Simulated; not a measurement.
# hcp Ti(0001) / hcp Zr(0001) interface: specific resistance, part 3 of 3

Aim: the specific resistance of the hcp Ti(0001) / hcp Zr(0001) interface.

unnamed code; plane-wave DFT, PBE, PAW files; ballistic transport by layer matching (Landauer), zero bias; PAW set soft_1 (the session's first sound run).

So far, twice the interface resistance (2AR, or 2AR* for magnets) (fΩ m²): step 3 (resistance: PBE) 6.59; step 5 (least span asked of the mesh across the current 40 Å, PBE) 7.96; step 7 (LDA) 7.00; step 9 (r2SCAN) 5.52; step 11 (in plane spacing 2.95 Å, lattice of Ti, PBE) 35.8.

## (12) Transmission: PBE on the upper metal's lattice, k-mesh 13×13×1, in plane spacing 3.232 Å

And the upper metal's lattice, which puts it on the lower one. To save time only the energies from -0.06 to 0.06 eV are solved. The mesh is 44×44 and the cutoff, the files' own for this level, 420 eV.

This step: plane-wave DFT, PBE, PAW files; ballistic transport by layer matching (Landauer), zero bias; PAW set soft_1.

The cell differs from the one that the last finished run ended in (a 2.950 → 3.232 Å, b 2.950 → 3.232 Å, c 65.184 → 54.306 Å).

Input file input.yaml:

```yaml
crystal:
  lattice:
    - [3.232, 0.0, 0.0]
    - [-1.616, 2.798994105, 0.0]
    - [0.0, 0.0, 54.3056657635]
  atoms:
    - { symbol: Ti, position: [0.0, 0.0, 0.0184142849] }
    - { symbol: Ti, position: [0.3333333333, 0.6666666667, 0.0543584561] }
    - { symbol: Ti, position: [0.0, 0.0, 0.0903026273] }
    - { symbol: Ti, position: [0.3333333333, 0.6666666667, 0.1262467985] }
    - { symbol: Ti, position: [0.0, 0.0, 0.1621909697] }
    - { symbol: Ti, position: [0.3333333333, 0.6666666667, 0.1981351408] }
    - { symbol: Ti, position: [0.0, 0.0, 0.234079312] }
    - { symbol: Ti, position: [0.3333333333, 0.6666666667, 0.2700234832] }
    - { symbol: Ti, position: [0.0, 0.0, 0.3059676544] }
    - { symbol: Ti, position: [0.3333333333, 0.6666666667, 0.3419118256] }
    - { symbol: Ti, position: [0.0, 0.0, 0.3778559968] }
    - { symbol: Ti, position: [0.3333333333, 0.6666666667, 0.413800168] }
    - { symbol: Zr, position: [0.0, 0.0, 0.4554668347] }
    - { symbol: Zr, position: [0.3333333333, 0.6666666667, 0.5028559968] }
    - { symbol: Zr, position: [0.0, 0.0, 0.550245159] }
    - { symbol: Zr, position: [0.3333333333, 0.6666666667, 0.5976343211] }
    - { symbol: Zr, position: [0.0, 0.0, 0.6450234832] }
    - { symbol: Zr, position: [0.3333333333, 0.6666666667, 0.6924126454] }
    - { symbol: Zr, position: [0.0, 0.0, 0.7398018075] }
    - { symbol: Zr, position: [0.3333333333, 0.6666666667, 0.7871909697] }
    - { symbol: Zr, position: [0.0, 0.0, 0.8345801318] }
    - { symbol: Zr, position: [0.3333333333, 0.6666666667, 0.8819692939] }
    - { symbol: Zr, position: [0.0, 0.0, 0.9293584561] }
    - { symbol: Zr, position: [0.3333333333, 0.6666666667, 0.9767476182] }
kpoints:
  mp_grid: { grid: [13, 13, 1] }
hamiltonian:
  xc: pbe
  pseudopotentials: { kind: paw, paw: { folder: soft_1 } }
scf:
  occupations: { method: fermi_dirac, width: 0.1 }
output:
  transmission:
    leads: [[5, 7], [17, 19]]
    kmesh: [44, 44]
    e_range: [-0.06, 0.06]
    de: 0.04
  write_potential: true
  write_density: true
  volumetric_format: npy
```

Command:

```console
$ dft run input.yaml --threads 4 --pin off --max-ram 15360MiB --backend cpu --events-out ev --progress --plain --runs-dir out
```

Numbers of over 12 decimals in the logs are rounded to 6 here.

What it wrote:

```text
[...]
Crystal: 24 atoms, lattice volume = 491.268 Å³
Basis set: ecut = 420 eV, 9769 PW (Γ)
Bands: 173, of which v1, the nominal top of the filled ones, is band 144 counted from 1 (143 counted from 0)
Symmetry: 12 space group operations
[...]
k-points: 21 of 169
[...]
SCF iter   1: F=—  HF=-80204.636741 eV  |F-HF|=—  |Δ(HF+E_count)|=         —  Δρ=4.70e-2  dr2=4.08e2  ethr=3.10e-3  ⟨swp⟩=7.0  Hψ=13526  notcnv=0
[...]
SCF iter  11: F=-80200.135264 eV  HF=-80200.135264 eV  |F-HF|=2.43e-9  |Δ(HF+E_count)|=   1.32e-8  Δρ=6.10e-7  dr2=3.52e-9  ethr=3.47e-11  ⟨swp⟩=6.8  Hψ=8971  notcnv=0
SCF 1 converged in 11 iterations: F = -80200.135264 eV  dr2 = 3.52e-9
[...]
transmission: 830 of 8280 steps passed
transmission: 1656 of 8280 steps passed
[...]
transmission: 8280 of 8280 steps passed
SCF converged after 11 iterations
Free energy (F): -80200.135264 eV
[...]
Internal energy: -80199.133986 eV  (E = F + TS)
E sigma→0 (E₀):  -80199.634625 eV
Entropy (-TS):   -1.001278 eV (-41.720 meV/atom)
Fermi energy:    13.456301 eV
[...]
--- Band table (eV; the first three rows and the last of 21) ---
  k-point 0: bands = [... 140 lower, 13.9088, 13.9643, 14.0062, 14.0062, 14.0390, 14.0390, 14.1294, 14.1715, ... 25 higher]
  k-point 1: bands = [... 140 lower, 13.8053, 13.8165, 13.8207, 13.8601, 13.9393, 13.9457, 13.9646, 14.0048, ... 25 higher]
  k-point 2: bands = [... 140 lower, 13.4990, 13.5139, 13.5236, 13.5251, 13.5467, 13.6693, 13.7191, 13.7639, ... 25 higher]
  k-point 20: bands = [... 140 lower, 12.6784, 12.7288, 12.9488, 12.9654, 13.4153, 13.4178, 13.4547, 13.4570, ... 25 higher]
--- Transmission ---
  basis      : 85 plane waves across, 45 finite elements along
  points     : 184, standing for a mesh of 44 x 44
[...]
channels       : 1.026343e0 a spin
[...]
slowest decay  : 0.0039 /Å at (0.3409, 0.2045)
[...]
channels       : 6.570248e-1 a spin
[...]
slowest decay  : 0.0101 /Å at (0.2955, 0.1818)
  junction   : crystal 0 to crystal 1, 12.43 to 35.62 Å
    transmission   : 2.341757e-1 a spin
[...]
```

It took 1.7 min on 4 threads of Arm Neoverse V1, shared host; peak memory 2.6 GiB; 6.7 min of CPU time.

This step gave:

| Item | Value |
| --- | --- |
| free energy | -80200.1353 eV |
| energy at zero smearing | -80199.6346 eV |
| Fermi energy | 13.46 eV |
| cell area | 9.046 Å² |
| step of the lead's potential | 1 meV |
| step of the upper lead's potential | 2.7 meV |

Per spin. The transmission, zone mean by energy, zero at the Fermi level:

| energy (eV) | transmission, zone mean |
| --- | --- |
| -0.0600 | 0.230 |
| -0.0200 | 0.234 |
| 0.0200 | 0.256 |
| 0.0600 | 0.263 |

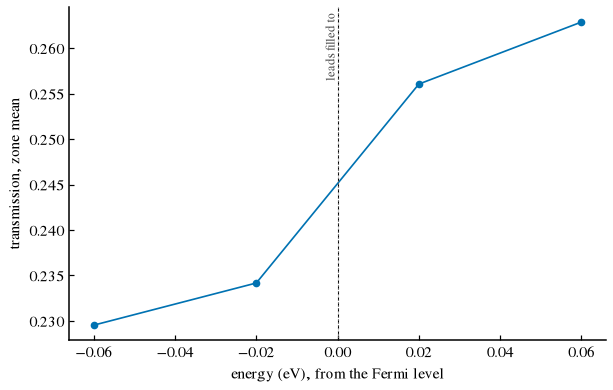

Transmission, zone mean, plotted against energy.

Over the solved energies the transmission per spin lies between 0.230 and 0.263, out of 1.05 channels of the lead on average (up to 1.08).

## (13) Resistance: PBE on the upper metal's lattice

This step: plane-wave DFT, PBE, PAW files; ballistic transport by layer matching (Landauer), zero bias; specific resistance of one interface, 1/T less the mean of the leads' 1/N; PAW set soft_1.

This step gave:

```yaml
area_resistance: 3.336 fΩ m²
t_over_the_leads_mean_channel_count: 0.2840
twice_the_interface_resistance_2ar_or_2ar_star_for_magnets: 6.672 fΩ m²
```

Twice the interface resistance is 6.67 fΩ m² here, against 6.59 in the first run; 28.4 % of the two leads' mean channel count pass, 32.8 % before.

## (14) What came out

| Quantity | Value |
| --- | --- |
| 2AR, PBE | 6.59 fΩ m² |
| 2AR, LDA | 7.00 fΩ m² |
| 2AR, r2SCAN | 5.52 fΩ m² |
| 2AR, PBE on the lower metal's lattice | 35.8 fΩ m² |
| 2AR, PBE on the upper metal's lattice | 6.67 fΩ m² |

In words: One interface gives 2AR = 6.59 fΩ m² (PBE). The functionals span 5.52 to 7.00 fΩ m². A mesh a third as fine gives 7.96 against 6.59 fΩ m². The misfit of 9.1 % is shared out in plane at constant volume, which leaves both metals far from their own cubic or hexagonal shape; the values belong to these strained forms. With a misfit of 9.1 %, the choice of the common lattice gives 35.8 on the lower metal's and 6.67 fΩ m² on the upper one's. The formula assumes diffuse scattering between interfaces; layers sit on ideal sites at each metal's own atomic volume.

[Logs are printed without paths, hosts, clocks, repeated set-up lines and the standing remarks that a program may print on its own settings, such as how far it seeks lower states.]

[Hosts, paths, dates, database ids (printed as entryN), source tags and the programs' standing remarks are cut or masked in the printed files.]
